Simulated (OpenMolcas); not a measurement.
# BH2 (SMILES [BH2]): a chain of runs

Aim: a series of 9 runs (ROHF/3-21G, CASSCF(5,6)/3-21G, CASPT2(5,6)/3-21G, CASPT2[IPEA 0](5,6)/3-21G, SC-NEVPT2(5,6)/3-21G, PC-NEVPT2(5,6)/3-21G, MC-PDFT[tPBE](5,6)/3-21G, MRCI(5,6)/3-21G, and more) of BH2. 

The results are computed with OpenMolcas 26.06.

## (1) The structure to begin with

The species is BH2 (3 atoms), meant as a doublet with charge 0. As SMILES, `[BH2]`. The B1–H3 distance was set to 2.898 Å, away from the relaxed value. At this shape a bond of the SMILES string is far longer than usual.

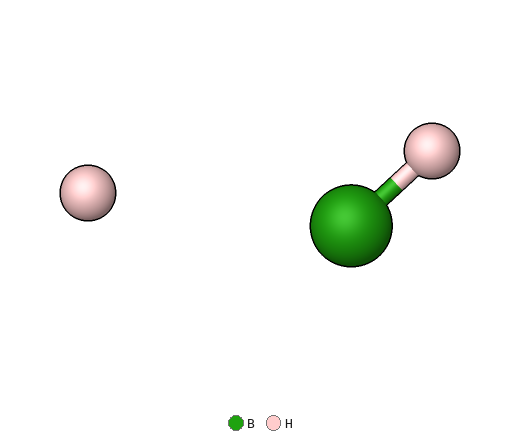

Viewed from a chosen angle; boron green, hydrogen pink.

## (2) A single-point energy at ROHF/3-21G (run 1)

Input file mol.xyz:

```xyz
3

B      1.471420     0.813085     0.906064
H      1.488600     1.964635     1.038404
H     -0.542860    -0.819090    -0.389630
```

Input file step1.input:

```
* BH2 Hartree-Fock
>>> EXPORT MOLCAS_PRINT=2
&GATEWAY
BasLib
$CurrDir
Coord
mol.xyz
Basis
3-21G
Group
NoSym
&SEWARD
&SCF
UHF
Spin
2
PrOrbitals
1 1
&RASSCF
FileOrb
$Project.UnaOrb
Spin
2
Nactel
1 0 0
Inactive
3
Ras2
1
OutOrbitals
Canonical
OrbListing
Nothing
```

The basis set 3-21G is read from a file made from the Basis Set Exchange's data (not shown).

The run is started by

```
$ export MOLCAS_MEM=1860
$ pymolcas step1.input > step1.log
```

Log:

```text
--- Start Module: gateway ---
[...]
--- Stop Module: gateway /rc=_RC_ALL_IS_WELL_ ---
[...]
      Basis functions           13
[...]
--- Start Module: scf ---
[...]
       Convergence after  18 Iterations
[...]
::    Total SCF energy                                -25.4790924862
[...]
      Total spin, S                                     0.7104869158
[...]
--- Stop Module: scf /rc=_RC_ALL_IS_WELL_ ---
[...]
--- Start Module: rasscf ---
[...]
      Number of active orbitals                  1
[...]
      Spin quantum number                      0.5
[...]
      Active orbitals                            1
[...]
      Number of CSFs                             1
[...]
      Number of root(s) required                 1
[...]
      Convergence after 10 iterations
[...]
      printout of CI-coefficients larger than  0.05 for root  1
      energy=     -25.469755
      conf/sym  1     Coeff  Weight
             1  u   1.00000 1.00000
      Natural orbitals and occupation numbers for root  1
      sym 1:   1.000000
      ************************************************************************************************************************
      *                                                    Final results                                                     *
[...]
::    RASSCF root number  1 Total energy:    -25.46975532
[...]
      Total electronic charge=    7.000000
      Total            charge=   -0.000000
[...]
      Dipole Moment (debye):
      Origin of the operator (angstrom)=    1.3169    0.7759    0.8160
                   X=  1.0128E-02               Y=  1.7738E+00               Z=  1.9476E-01           Total=  1.7845E+00
      Quadrupole Moment (debye*angstrom):
[...]
--- Stop Module: rasscf /rc=_RC_ALL_IS_WELL_ ---
[...]
```

It took 6 s on 1 thread of Intel Xeon Platinum 8259CL at 2.50GHz (Skylake/Cascade Lake), shared host; peak memory 0.37 GiB.

## (3) The energy at CASSCF(5,6)/3-21G (run 2)

mol.xyz is that of step 2.

Input file step2.inp:

```
* BH2 CASSCF
>>> EXPORT MOLCAS_PRINT=2
&GATEWAY
BASLIB=$CurrDir
COORD=mol.xyz
BASIS=3-21G
GROUP=NoSym
&SEWARD
&RASSCF
FILEORB=$CurrDir/step1.RasOrb
SPIN=2
NACTEL=5 0 0
INACTIVE=1
RAS2=6
ORBLISTING=Nothing
```

The basis set 3-21G is read from a file made from the Basis Set Exchange's data (not shown).

The run is started by

```
$ export MOLCAS_MEM=1860
$ pymolcas step2.inp > step2.log
```

Log:

```text
--- Start Module: gateway ---
[...]
--- Stop Module: gateway /rc=_RC_ALL_IS_WELL_ ---
--- Start Module: seward ---
[...]
      Basis functions           13
--- Stop Module: seward /rc=_RC_ALL_IS_WELL_ ---
[...]
--- Start Module: rasscf ---
[...]
      Number of active orbitals                  6
[...]
      Spin quantum number                      0.5
[...]
      Active orbitals                            6
[...]
      Number of CSFs                           210
[...]
      Number of root(s) required                 1
[...]
      Convergence after 13 iterations
[...]
      printout of CI-coefficients larger than  0.05 for root  1
      energy=     -25.516120
      conf/sym  111111     Coeff  Weight
             1  22u000  -0.95096 0.90432
             8  2ud0u0  -0.13560 0.01839
            23  2uu0d0  -0.07835 0.00614
            49  20u200  -0.16738 0.02802
            52  20u020  -0.16548 0.02738
            75  02u002  -0.07901 0.00624
      Natural orbitals and occupation numbers for root  1
      sym 1:   1.979244   1.856975   0.998888   0.061816   0.086450   0.016626
      ************************************************************************************************************************
      *                                                    Final results                                                     *
[...]
::    RASSCF root number  1 Total energy:    -25.51612008
[...]
      Total electronic charge=    7.000000
      Total            charge=   -0.000000
[...]
      Dipole Moment (debye):
      Origin of the operator (angstrom)=    1.3169    0.7759    0.8160
                   X=  4.2859E-02               Y=  1.3169E+00               Z=  1.6427E-01           Total=  1.3278E+00
      Quadrupole Moment (debye*angstrom):
[...]
--- Stop Module: rasscf /rc=_RC_ALL_IS_WELL_ ---
[...]
```

It took 4.8 s on 1 thread of Intel Xeon Platinum 8259CL at 2.50GHz (Skylake/Cascade Lake), shared host; peak memory 0.37 GiB.

Runs 3 to 6 aren't shown in full; the table further down has their settings and results.

## (4) A single-point energy at MC-PDFT[tPBE](5,6)/3-21G (run 7)

mol.xyz is that of step 3.

Input file step7.input:

```
>>> EXPORT MOLCAS_PRINT=2

&GATEWAY
  BasLib
  $CurrDir
  Coord
  mol.xyz
  Basis
  3-21G
  Group
  NoSym

&SEWARD

&RASSCF
  FileOrb
  $CurrDir/step2.RasOrb
  Spin
  2
  Nactel
  5 0 0
  Inactive
  1
  Ras2
  6
  OrbListing
  Nothing

&MCPDFT
  KSDFT
  T:PBE
```

The basis set 3-21G is read from a file made from the Basis Set Exchange's data (not shown).

The run is started by

```
$ export MOLCAS_MEM=1860
$ pymolcas step7.input > step7.log
```

Log:

```text
--- Start Module: gateway ---
[...]
--- Stop Module: gateway /rc=_RC_ALL_IS_WELL_ ---
[...]
      Basis functions           13
[...]
--- Start Module: rasscf ---
[...]
      Number of active orbitals                  6
[...]
      Spin quantum number                      0.5
[...]
      Active orbitals                            6
[...]
      Number of CSFs                           210
[...]
      Number of root(s) required                 1
[...]
      Convergence after  5 iterations
[...]
      printout of CI-coefficients larger than  0.05 for root  1
      energy=     -25.516120
      conf/sym  111111     Coeff  Weight
             1  22u000  -0.95095 0.90430
             8  2ud0u0  -0.13569 0.01841
            23  2uu0d0  -0.07840 0.00615
            49  20u200  -0.16735 0.02801
            52  20u020  -0.16547 0.02738
            75  02u002  -0.07900 0.00624
      Natural orbitals and occupation numbers for root  1
      sym 1:   1.979244   1.856964   0.998888   0.061800   0.086483   0.016621
      ************************************************************************************************************************
      *                                                    Final results                                                     *
[...]
::    RASSCF root number  1 Total energy:    -25.51612008
[...]
      Total electronic charge=    7.000000
      Total            charge=   -0.000000
[...]
      Dipole Moment (debye):
      Origin of the operator (angstrom)=    1.3169    0.7759    0.8160
                   X=  4.2962E-02               Y=  1.3170E+00               Z=  1.6434E-01           Total=  1.3279E+00
      Quadrupole Moment (debye*angstrom):
[...]
--- Stop Module: rasscf /rc=_RC_ALL_IS_WELL_ ---
[...]
--- Start Module: mcpdft ---
[...]
::    MCPDFT root number  1 Total energy:    -25.58437652
[...]
```

Run time: 4.8 s. Hardware: 1 thread of Intel Xeon Platinum 8259CL at 2.50GHz (Skylake/Cascade Lake), shared host; peak memory 0.37 GiB.

Run 8 isn't shown in full; the table further down has it.

## (5) The energy at MRACPF(5,6)/3-21G (run 9)

mol.xyz is that of step 4.

Input file step9.input:

```
>>> EXPORT MOLCAS_PRINT=2

&GATEWAY
 BasLib=$CurrDir
 Coord=mol.xyz
 Basis=3-21G
 Group=NoSym

&SEWARD

&RASSCF
 FileOrb=$CurrDir/step2.RasOrb
 Spin=2
 Nactel=5 0 0
 Inactive=1
 Ras2=6
 OrbListing=Nothing

&MOTRA
 LumOrb
 Frozen=1

&GUGA
 Electrons=5
 Spin=2
 Inactive=0
 Active=6
 CIAll=1

&MRCI
 ACPF
```

The basis set 3-21G is read from a file made from the Basis Set Exchange's data (not shown).

The run is started by

```
$ export MOLCAS_MEM=1860
$ pymolcas step9.input > step9.log
```

Log:

```text
[...]
      Basis functions           13
[...]
      Number of active orbitals                  6
[...]
      Spin quantum number                      0.5
[...]
      Active orbitals                            6
[...]
      Number of CSFs                           210
[...]
      Number of root(s) required                 1
[...]
      Convergence after  5 iterations
[...]
      printout of CI-coefficients larger than  0.05 for root  1
      energy=     -25.516120
      conf/sym  111111     Coeff  Weight
             1  22u000  -0.95095 0.90430
             8  2ud0u0  -0.13569 0.01841
            23  2uu0d0  -0.07840 0.00615
            49  20u200  -0.16735 0.02801
            52  20u020  -0.16547 0.02738
            75  02u002  -0.07900 0.00624
      Natural orbitals and occupation numbers for root  1
      sym 1:   1.979244   1.856964   0.998888   0.061800   0.086483   0.016621
      ************************************************************************************************************************
      *                                                    Final results                                                     *
[...]
::    RASSCF root number  1 Total energy:    -25.51612008
[...]
      Dipole Moment (debye):
      Origin of the operator (angstrom)=    1.3169    0.7759    0.8160
                   X=  4.2962E-02               Y=  1.3170E+00               Z=  1.6434E-01           Total=  1.3279E+00
      Quadrupole Moment (debye*angstrom):
[...]
       USE THE DEFAULT ACPF G-VALUE GFAC=  0.40000000000000002
[...]
    MR ACPF CALCULATION.
[...]
            REFERENCE CI ENERGY:   -25.51612008
[...]
        ACPF CORRELATION ENERGY:    -0.01495761
                    ACPF ENERGY:   -25.53107770
[...]
      Total electronic charge=    7.000000
      Total            charge=   -0.000000
[...]
  ACPF State   1     Total energy:    -25.53107770
[...]
```

Wall time 4.5 s (1 thread of Intel Xeon Platinum 8259CL at 2.50GHz (Skylake/Cascade Lake), shared host); peak memory 0.37 GiB.

## (6) Overview of the runs

```tsv
run	level	active rule	inactive	energy (Eh)	dipole moment (D) of the reference	wall time
1	ROHF/3-21G	–	–	-25.469755	1.78	6 s
2	CASSCF(5,6)/3-21G	full valence	1	-25.516120	1.33	4.8 s
3	CASPT2(5,6)/3-21G	full valence	1	-25.527402	1.33	4.2 s
4	CASPT2[IPEA 0](5,6)/3-21G	full valence	1	-25.527686	1.33	4.2 s
5	SC-NEVPT2(5,6)/3-21G	full valence	1	-25.525964	1.33	3.3 s
6	PC-NEVPT2(5,6)/3-21G	full valence	1	-25.526155	1.33	3.6 s
7	MC-PDFT[tPBE](5,6)/3-21G	full valence	1	-25.584377	1.33	4.8 s
8	MRCI(5,6)/3-21G	full valence	1	-25.530998	1.33	4.2 s
9	MRACPF(5,6)/3-21G	full valence	1	-25.531078	1.33	4.5 s
```

## (7) What came out

```
                                                quantity         value
                  run 9, MRACPF(5,6)/3-21G: total energy  -25.53108 Eh
run 9, MRACPF(5,6)/3-21G: dipole moment (CASSCF density)        1.33 D
```

**Reading.** Below the ROHF energy at the same shape and in the same basis (3-21G): CASSCF(5,6) -46.4 mEh; CASPT2(5,6) -57.6 mEh; CASPT2[IPEA 0](5,6) -57.9 mEh; SC-NEVPT2(5,6) -56.2 mEh; PC-NEVPT2(5,6) -56.4 mEh; MRCI(5,6) -61.2 mEh. Active-space methods hold only the correlation inside their space unless a perturbation or CI step follows. All runs together took 40 s, the longest 6 s.
